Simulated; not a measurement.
## Electronic structure of H₇SbSi₂ (SMILES [SiH3][SiH2][SbH2]) in real space

The calculation's input:

```
crystal:
  periodic: [false, false, false]
  atoms:
    - {symbol: Sb, position_ang: [2.410890, 0.150112, 0.459912]}
    - {symbol: Si, position_ang: [0.003263, -0.124011, 1.369348]}
    - {symbol: Si, position_ang: [-1.568887, -0.002052, -0.359484]}
    - {symbol: H, position_ang: [2.066787, -0.938762, -0.822992]}
    - {symbol: H, position_ang: [-1.440821, 1.322527, -1.041498]}
    - {symbol: H, position_ang: [-0.237158, 0.952729, 2.381830]}
    - {symbol: H, position_ang: [-0.082268, -1.443881, 2.071447]}
    - {symbol: H, position_ang: [-2.971824, -0.156455, 0.138011]}
    - {symbol: H, position_ang: [1.912266, 1.485305, -0.498445]}
    - {symbol: H, position_ang: [-1.285917, -1.084365, -1.351728]}
basis:
  gaussian:
    orbitals: def2-TZVPD
magnetization:
  spin_polarized: false
hamiltonian:
  xc: pbe0
output: {forces: true, orbitals: {seedname: orbitals}}
```

Command:

```sh
dft run input.yaml --threads 1 --pin off --max-ram 2610MiB --events-out events.jsonl --progress --plain --runs-dir runs
```

Geometry: PBE0-D3(BJ)/def2-SVP; core potentials replace the inner electrons of Sb.

These are results of an electronic-structure code, isolated molecule in a Gaussian basis; Kohn-Sham density functional theory, functional PBE0, not measurements.

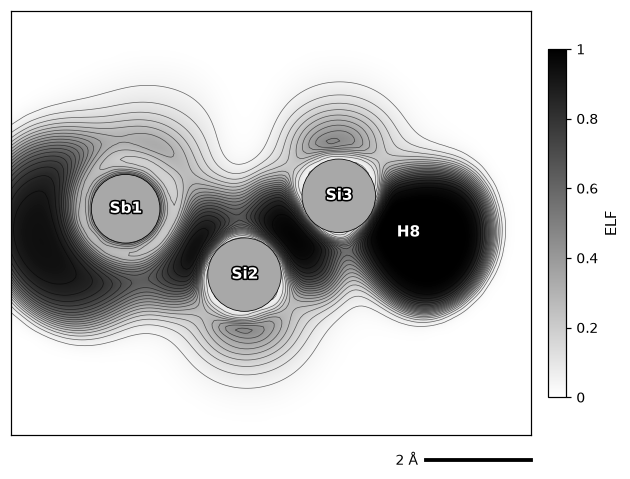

Figure 1. ELF on the plane of atoms Si2, Si3 and H8. Grey discs cover the atomic cores.

### What does the map show?

The plane passes through Sb, Si and H nuclei. Si–Si (2.34 Å): the ELF peaks at about 1 between the atoms; a covalent bond. Si–Sb (2.59 Å): the ELF peaks at about 0.95 between the atoms (localised, covalent bonding). Si–H (1.50 Å): the ELF climbs to about 1 towards the hydrogen, as it does in any bond to H.

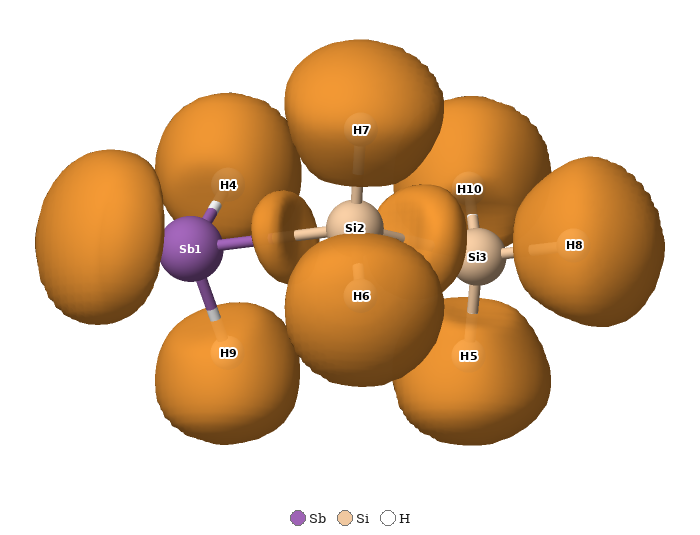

Figure 2. Isosurface of the ELF at 0.8 (orange), seen from one side. Only the valence region is drawn (cores and ρ < 0.01 e/Å³ removed).

### Describe the localisation domains.

The ELF exceeds this value in one region between bonded Sb–Si atoms (shared pairs), one region between bonded Si–Si atoms (shared pairs), seven regions around hydrogen nuclei and one lobe on Sb, pointing away from the bonds (lone pairs).

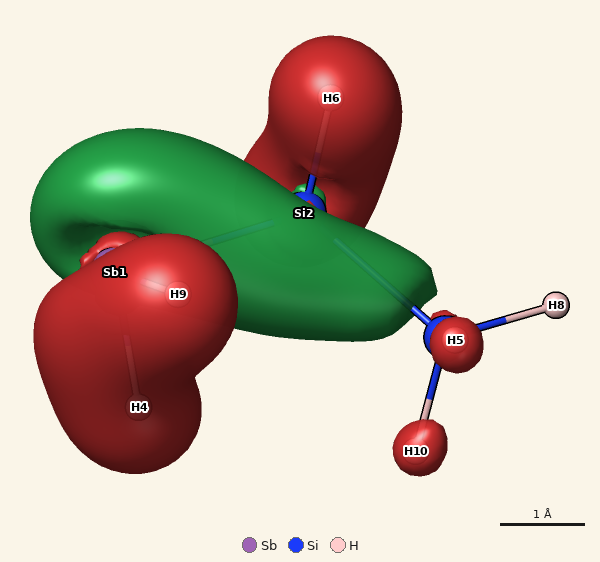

Figure 3. The HOMO−1 at ±0.1 Å⁻³ᐟ² (green and red are the two phases), seen at a tilt.

### What is the character of this orbital?

Its weight (Hirshfeld) is mainly on Sb1 (about 35 %), Si2 (about 25 %), H4 (about 10 %), H9 (about 10 %), H7 (about 5 %) and H6 (about 5 %). Its energy is −8.45 eV.

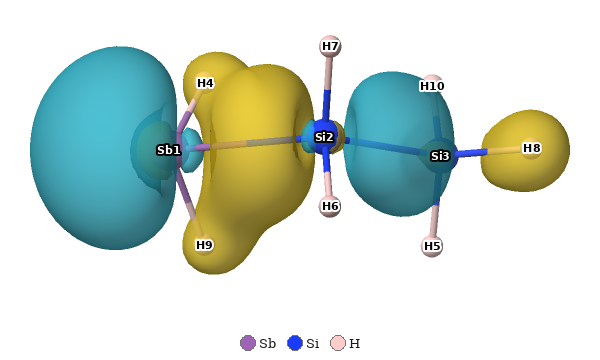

Figure 4. The HOMO at ±0.1 Å⁻³ᐟ² (yellow and cyan are the two phases), seen from one side.

### Describe this orbital and give its energy.

Its weight (Hirshfeld) is mainly on Sb1 (about 60 %), Si2 (about 20 %) and Si3 (about 10 %). Its energy is −7.10 eV.

The run behind this (10 atoms in its input) took 7.8 s of wall time on one thread of Intel Xeon 6975P-C (Granite Rapids). The host was shared with other jobs. The program was a development build.
